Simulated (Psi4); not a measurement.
Run report: C2F2OS2, interaction calculation (part 1 of 2)

C2F2OS2, computed with PBE0/def2-TZVP, RKS (Psi4 1.11).

The geometry comes from this level: GFN2-xTB.

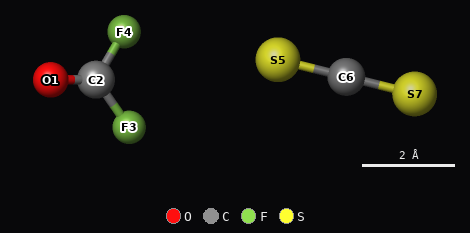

**Figure 1.** The structure as given in the input (ball-and-stick view, seen on its broad side; atoms are numbered from 1 in the order of the input). Bond lengths as drawn: C–F 1.32 Å, C–O 1.16 Å and C–S 1.55 Å.

**The input (job.inp)**
```
memory 1600 mb

molecule geom {
  0 1
  O     -3.079370    -1.619750     0.429610
  C     -2.041670    -1.300620     0.024220
  F     -0.869380    -1.743590     0.427870
  F     -1.804760    -0.430210    -0.934140
  --
  0 1
  S      1.190190     1.117450    -0.269290
  C      2.598320     1.698230     0.017990
  S      4.006670     2.278500     0.303750
  units angstrom
  symmetry c1
  no_reorient
  no_com
}

set {
  basis def2-TZVP
}

e, wfn = energy('pbe0', bsse_type='nocp', return_wfn=True)
```

Launched with:
```bash
psi4 -i job.inp -o job.out -n 1
```

**The program's output**
```
Psi4 1.11 release

  //>>>>>>>>>>>>>>>>>>>>>>>>>>>>>>>>>>>//
  //   ManyBody Setup: N-Body Levels 2 //
  //<<<<<<<<<<<<<<<<<<<<<<<<<<<<<<<<<<<//

    Model chemistry "(auto)" (§A):          3
        Number of 1-body computations:      2 (nocp: 2, cp: 0, vmfc_compute: 0)
        Number of 2-body computations:      1 (nocp: 1, cp: 0, vmfc_compute: 0)

    -----------------------------------------------------------------------
                               Psi4 1.11 release

    h
    h
    h

    -----------------------------------------------------------------------

    Memory:     1.5 GiB
    Threads:    1
                ecpint, einsums, f̶o̶r̶t̶e̶, gauxc, gcp, g̶d̶m̶a̶, geometric, g̶p̶u̶_̶d̶f̶c̶c̶,
                i̶n̶t̶e̶g̶r̶a̶t̶o̶r̶x̶x̶, i̶p̶i̶, libefp, m̶d̶i̶, m̶p̶2̶d̶, m̶r̶c̶c̶, ooo,
                o̶p̶e̶n̶f̶e̶r̶m̶i̶o̶n̶p̶s̶i̶4̶, pcmsolver, p̶s̶i̶4̶f̶o̶c̶k̶c̶i̶, p̶s̶i̶x̶a̶s̶,
                p̶y̶e̶i̶n̶s̶u̶m̶s̶, r̶e̶s̶p̶, s̶i̶m̶i̶n̶t̶, s̶n̶s̶m̶p̶2̶,
                v̶2̶r̶d̶m̶_̶c̶a̶s̶s̶c̶f̶

   => Loading Basis Set <=

    Name: DEF2-TZVP
    Role: ORBITAL
    Keyword: BASIS

         ---------------------------------------------------------
                                   SCF
                              RKS Reference
                        1 Threads,   1525 MiB Core
         ---------------------------------------------------------

  ==> Geometry <==

    Molecular point group: c1
    Full point group: C1

    Geometry (in Bohr), charge = 0, multiplicity = 1:

       Center              X                  Y                   Z               Mass
    ------------   -----------------  -----------------  -----------------  -----------------
         O           -5.819165938951    -3.060883891710     0.811845240758    15.994914619570
         C           -3.858197138563    -2.457815593293     0.045769166759    12.000000000000
         F           -1.642890098950    -3.294907575087     0.808557117300    18.998403162730
         F           -3.410502122181    -0.812979076433    -1.765268762835    18.998403162730

  Running in c1 symmetry.

  Rotational constants: A =      0.33524  B =      0.04411  C =      0.04047 [cm^-1]
  Rotational constants: A =  10050.25968  B =   1322.40734  C =   1213.33569 [MHz]
  Nuclear repulsion =  120.068323748775370

  Charge       = 0
  Multiplicity = 1
  Electrons    = 32
  Nalpha       = 16
  Nbeta        = 16

  ==> Algorithm <==

  SCF Algorithm Type is DF.
  DIIS enabled.
  MOM disabled.
  Fractional occupation disabled.
  Guess Type is SAD.
  Energy threshold   = 1.00e-06
  Density threshold  = 1.00e-06
  Integral threshold = 1.00e-12

  ==> Primary Basis <==

  Basis Set: DEF2-TZVP
    Blend: DEF2-TZVP
    Number of shells: 44
    Number of basis functions: 124
    Number of Cartesian functions: 144
    Spherical Harmonics?: true
    Max angular momentum: 3

  ==> DFT Potential <==

   => LibXC <=

    Version 7.1.2

   => Composite Functional: PBE0 <=

    PBE0 Hyb-GGA Exchange-Correlation Functional

    Deriv               =              1
    GGA                 =           TRUE
    Meta                =          FALSE

    Exchange Hybrid     =           TRUE
    MP2 Hybrid          =          FALSE

   => Exchange Functionals <=

    0.7500   Perdew, Burke & Ernzerhof

   => Exact (HF) Exchange <=

    0.2500               HF

   => Correlation Functionals <=

    1.0000   Perdew, Burke & Ernzerhof

   => LibXC Density Thresholds  <==

    XC_HYB_GGA_XC_PBEH:  1.00E-15

   => Molecular Quadrature <=

    Radial Scheme          =       TREUTLER
    Pruning Scheme         =           NONE
    Nuclear Scheme         =       TREUTLER

    Blocking Scheme        =         OCTREE
    BS radius alpha        =              1
    Pruning alpha          =              1
    Radial Points          =             75
    Spherical Points       =            302
    Total Points           =          87713
    Total Blocks           =            707
    Max Points             =            255
    Max Functions          =            121
    Weights Tolerance      =       1.00E-15

   => Loading Basis Set <=

    Name: (DEF2-TZVP AUX)
    Role: JKFIT
    Keyword: DF_BASIS_SCF

  ==> Integral Setup <==

  DFHelper Memory: AOs need 0.039 GiB; user supplied 0.863 GiB.
  SCF_SUBTYPE=INCORE selected. In-core MEM_DF algorithm will be used.
  Using in-core AOs.

  ==> MemDFJK: Density-Fitted J/K Matrices <==

    J tasked:                   Yes
    K tasked:                   Yes
    wK tasked:                   No
    Memory [MiB]:               883
    Algorithm:                 Core
    Schwarz Cutoff:           1E-12
    Mask sparsity (%):       1.1707
    Fitting Condition:        1E-10

   => Auxiliary Basis Set <=

  Basis Set: (DEF2-TZVP AUX)
    Blend: DEF2-UNIVERSAL-JKFIT
    Number of shells: 100
    Number of basis functions: 306
    Number of Cartesian functions: 368
    Spherical Harmonics?: true
    Max angular momentum: 4

  Cached 100.0% of DFT collocation blocks in 0.254 [GiB].

  Minimum eigenvalue in the overlap matrix is 1.0468304945E-03.
  Reciprocal condition number of the overlap matrix is 1.8257013819E-04.
    Using symmetric orthogonalization.

  ==> Pre-Iterations <==

  SCF Guess: Superposition of Atomic Densities via on-the-fly atomic UHF (no occupation information).

   -------------------------
    Irrep   Nso     Nmo
   -------------------------
     A        124     124
   -------------------------
    Total     124     124
   -------------------------

  ==> Iterations <==

                           Total Energy        Delta E     RMS |[F,P]|

   @DF-RKS iter SAD:  -312.54196022704059   -3.12542e+02   0.00000e+00
   @DF-RKS iter   1:  -312.70600889426748   -1.64049e-01   5.40133e-03 DIIS/ADIIS
   @DF-RKS iter   2:  -312.37353637814977    3.32473e-01   9.31967e-03 DIIS/ADIIS
   @DF-RKS iter   3:  -312.83991105284906   -4.66375e-01   1.36010e-03 DIIS/ADIIS
   @DF-RKS iter   4:  -312.84841649358435   -8.50544e-03   4.13170e-04 DIIS/ADIIS
   @DF-RKS iter   5:  -312.84906821629716   -6.51723e-04   1.17545e-04 DIIS/ADIIS
   @DF-RKS iter   6:  -312.84914308191139   -7.48656e-05   1.77523e-05 DIIS
   @DF-RKS iter   7:  -312.84914483493685   -1.75303e-06   2.19485e-06 DIIS
   @DF-RKS iter   8:  -312.84914486554328   -3.06064e-08   2.86594e-07 DIIS
  Energy and wave function converged.

  ==> Post-Iterations <==

   Electrons on quadrature grid:
      Ntotal   =   32.0000160295 ; deviation = 1.603e-05

    Orbital Energies [Eh]
    ---------------------

    Doubly Occupied:

       1A    -24.848963     2A    -24.848727     3A    -19.260802
       4A    -10.483197     5A     -1.377126     6A     -1.302944
       7A     -1.159023     8A     -0.722875     9A     -0.651451
      10A     -0.604429    11A     -0.575227    12A     -0.505083
      13A     -0.503049    14A     -0.483189    15A     -0.429588
      16A     -0.385368

    Virtual:

      17A     -0.012806    18A      0.044599    19A      0.178569
      20A      0.181063    21A      0.190662    22A      0.224734
      23A      0.268245    24A      0.394811    25A      0.459791
      26A      0.475712    27A      0.484727    28A      0.555772
      29A      0.557324    30A      0.584243    31A      0.605959
      32A      0.687543    33A      0.699638    34A      0.711061
      35A      0.721086    36A      0.817383    37A      0.844861
      38A      0.902224    39A      0.929178    40A      1.187342
      41A      1.202724    42A      1.310958    43A      1.377646
      44A      1.454775    45A      1.528891    46A      1.716576
      47A      1.723057    48A      1.855758    49A      1.868725
      50A      1.898231    51A      2.041074    52A      2.047858
      53A      2.199300    54A      2.220812    55A      2.265834
      56A      2.283218    57A      2.291752    58A      2.368659
      59A      2.403130    60A      2.579865    61A      2.698900
      62A      2.861027    63A      2.883236    64A      2.908739
      65A      2.968435    66A      2.994863    67A      3.018270
      68A      3.019096    69A      3.077232    70A      3.102966
      71A      3.172811    72A      3.359738    73A      3.400682
      74A      3.528131    75A      3.619647    76A      3.684292
      77A      3.685780    78A      3.710877    79A      3.775941
      80A      3.890368    81A      4.014177    82A      4.373015
      83A      4.858911    84A      4.966460    85A      5.145263
      86A      5.281090    87A      5.550358    88A      5.693533
      89A      6.071366    90A      6.162143    91A      6.289161
      92A      6.335524    93A      6.412731    94A      6.697840
      95A      6.699682    96A      6.808517    97A      6.819616
      98A      6.822460    99A      6.828562   100A      6.832546
     101A      6.893441   102A      6.988417   103A      7.044091
     104A      7.088047   105A      7.186100   106A      7.270698
     107A      7.374171   108A      7.498663   109A      7.508175
     110A      8.057721   111A      8.257039   112A      8.330706
     113A      8.345333   114A      8.386168   115A      8.736286
     116A      8.743051   117A      8.845657   118A      8.931543
     119A      8.992218   120A      9.014484   121A     23.276952
     122A     43.806339   123A     57.040668   124A     57.149204

    Final Occupation by Irrep:
              A
    DOCC [    16 ]
    NA   [    16 ]
    NB   [    16 ]

  @DF-RKS Final Energy:  -312.84914486554328

   => Energetics <=

    Nuclear Repulsion Energy =            120.0683237487753701
    One-Electron Energy =                -670.8350547365919283
    Two-Electron Energy =                 264.1803318003729260
    DFT Exchange-Correlation Energy =     -26.2627456780996056
    Empirical Dispersion Energy =           0.0000000000000000
    VV10 Nonlocal Energy =                  0.0000000000000000
    Total Energy =                       -312.8491448655432805

Computation Completed

Properties will be evaluated at   0.000000,   0.000000,   0.000000 [a0]

Properties computed using the SCF density matrix

 Multipole Moments:

 ------------------------------------------------------------------------------------
     Multipole            Electronic (a.u.)      Nuclear  (a.u.)        Total (a.u.)
 ------------------------------------------------------------------------------------

 L = 1.  Multiply by 2.5417464519 to convert [e a0] to [Debye]
 Dipole X            :        115.5303546         -115.1830403            0.3473142
 Dipole Y            :         76.3137438          -76.2049446            0.1087992
 Dipole Z            :          1.7056865           -1.8410279           -0.1353414
 Magnitude           :                                                    0.3883063

 ------------------------------------------------------------------------------------

	total time  =          4 seconds =       0.07 minutes

    Psi4 run time: 0:00:04.28

    -----------------------------------------------------------------------
                               Psi4 1.11 release

    h
    h
    h

    -----------------------------------------------------------------------

    Memory:     1.5 GiB
    Threads:    1
                ecpint, einsums, f̶o̶r̶t̶e̶, gauxc, gcp, g̶d̶m̶a̶, geometric, g̶p̶u̶_̶d̶f̶c̶c̶,
                i̶n̶t̶e̶g̶r̶a̶t̶o̶r̶x̶x̶, i̶p̶i̶, libefp, m̶d̶i̶, m̶p̶2̶d̶, m̶r̶c̶c̶, ooo,
                o̶p̶e̶n̶f̶e̶r̶m̶i̶o̶n̶p̶s̶i̶4̶, pcmsolver, p̶s̶i̶4̶f̶o̶c̶k̶c̶i̶, p̶s̶i̶x̶a̶s̶,
                p̶y̶e̶i̶n̶s̶u̶m̶s̶, r̶e̶s̶p̶, s̶i̶m̶i̶n̶t̶, s̶n̶s̶m̶p̶2̶,
                v̶2̶r̶d̶m̶_̶c̶a̶s̶s̶c̶f̶

  ==> Geometry <==

    Molecular point group: c1
    Full point group: C1

    Geometry (in Bohr), charge = 0, multiplicity = 1:

       Center              X                  Y                   Z               Mass
    ------------   -----------------  -----------------  -----------------  -----------------
         S            2.249133137259     2.111674458893    -0.508884348325    31.972071174400
         C            4.910113186300     3.209189598036     0.033996172997    12.000000000000
         S            7.571508975088     4.305740976856     0.574004310608    31.972071174400

  Running in c1 symmetry.

  Rotational constants: A =      1.99642  B =      0.01922  C =      0.01904 [cm^-1]
  Rotational constants: A =  59851.07850  B =    576.31772  C =    570.82118 [MHz]
  Nuclear repulsion =  109.255326907205159

  Charge       = 0
  Multiplicity = 1
  Electrons    = 38
  Nalpha       = 19
  Nbeta        = 19

  ==> Primary Basis <==

  Basis Set: DEF2-TZVP
    Blend: DEF2-TZVP
    Number of shells: 37
    Number of basis functions: 105
    Number of Cartesian functions: 120
    Spherical Harmonics?: true
    Max angular momentum: 3

   => Molecular Quadrature <=

    Radial Scheme          =       TREUTLER
    Pruning Scheme         =           NONE
    Nuclear Scheme         =       TREUTLER

    Blocking Scheme        =         OCTREE
    BS radius alpha        =              1
    Pruning alpha          =              1
    Radial Points          =             75
    Spherical Points       =            302
    Total Points           =          62946
    Total Blocks           =            556
    Max Points             =            255
    Max Functions          =            100
    Weights Tolerance      =       1.00E-15

  ==> Integral Setup <==

  DFHelper Memory: AOs need 0.030 GiB; user supplied 0.958 GiB.
  SCF_SUBTYPE=INCORE selected. In-core MEM_DF algorithm will be used.
  Using in-core AOs.

  ==> MemDFJK: Density-Fitted J/K Matrices <==

    J tasked:                   Yes
    K tasked:                   Yes
    wK tasked:                   No
    Memory [MiB]:               981
    Algorithm:                 Core
    Schwarz Cutoff:           1E-12
    Mask sparsity (%):       1.6327
    Fitting Condition:        1E-10

   => Auxiliary Basis Set <=
```

Timing: the Psi4 run behind this (7 atoms in its input) took 22 s of wall time on one thread of AMD EPYC 7B13 (Zen 3). The host was shared with other jobs, which can slow a run.
